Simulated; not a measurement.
# TiO2: the cost of one run

Computed with an electronic-structure code (DFT PBE+D3(BJ), scalar-relativistic, plane waves, PAW, unless a step's input says otherwise).

3 further runs of the same task are left out: 1 for a known fault of the program, 2 set aside as unsound or not needed.

**1. The structure to begin with**

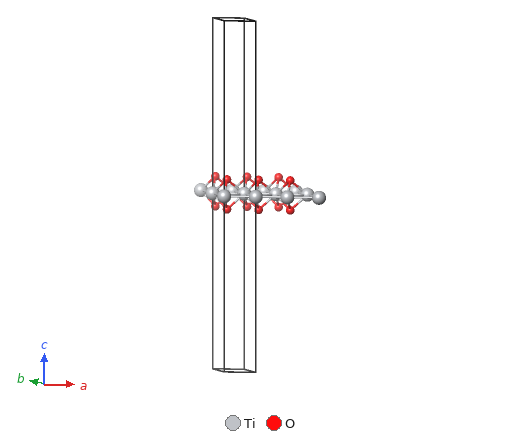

The starting structure, seen slightly off an axis (titanium light grey, oxygen red). 3×2×1 cells are drawn. Atoms on the faces are drawn again on the opposite ones.

As a file:

```
CELL_PARAMETERS angstrom
2.89960 0.00000 0.00000
-1.44980 2.51113 0.00000
0.00000 0.00000 32.00000
ATOMIC_POSITIONS crystal
Ti 0.00000 0.00000 0.50000
O 0.33333 0.66667 0.54253
O 0.33333 0.66667 0.45747
```

**7. Plan of the scan**

Atoms count from 1 in the order of the input.

The upper layer of a bilayer is slid over the lower one; relaxed at each slide: nothing; the origin of the map has O6 above O2; the distance between the facing planes is held at 3.10 Å.

The axes are (1) slide of the upper layer along the first cell vector, from O6 above O2: 6 values from 0.000 to 0.833, periodic; (2) slide of the upper layer along the second cell vector, from O6 above O2: 6 values from 0.000 to 0.833, periodic.

Nothing else is relaxed. Points are written as (first, second).

The two vectors of the plane (Å): (2.870, 0.000, 0.000); (-1.435, 2.485, 0.000).

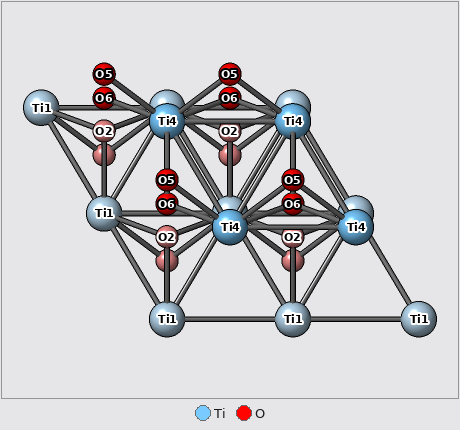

The geometry at (0/6, 0/6) of the map's two axes.

(The set-up runs are not shown.)

**8. Grid point (0/6, 0/6) of the map's two axes**

The input, input.yaml:

```yaml
crystal:
  lattice:
    - [2.8697749854, 0.0, 0.0]
    - [-1.4348874927, 2.4852980405, 0.0]
    - [0.0, 0.0, 22.0087367936]
  atoms:
    - { symbol: Ti, position: [0.0, 0.0, 0.2556795627] }
    - { symbol: O, position: [0.3333333333, 0.6666666667, 0.3068948691] }
    - { symbol: O, position: [0.3333333333, 0.6666666667, 0.2044642563] }
    - { symbol: Ti, position: [0.6666666667, 1.3333333333, 0.4989633298] }
    - { symbol: O, position: [0.3333333333, 0.6666666667, 0.5501786362] }
    - { symbol: O, position: [0.3333333333, 0.6666666667, 0.4477480234] }
basis:
  ecutwfc: 420
kpoints:
  mp_grid: { grid: [9, 9, 1] }
hamiltonian:
  xc: pbe
  pseudopotentials: { kind: paw, paw: { folder: soft_1 } }
  dispersion: d3bj
scf:
  occupations: { method: gaussian, width: 0.05 }
output:
  forces: true
  eigenvalues: true
  write_density: true
  write_potential: true
  elf: true
  volumetric_format: npy
efield:
  axis: 3
  dipole_correction: true
  ramp_width: 0.04
```

Launch:

```sh
dft run input.yaml --threads 1 --pin off --max-ram 3072MiB --backend cpu --events-out ev --progress --plain --runs-dir out
```

Q: Estimate wall time and peak memory on 1 thread of Arm Neoverse V2, shared host.

About 11 s, with a peak of 0.34 GiB.
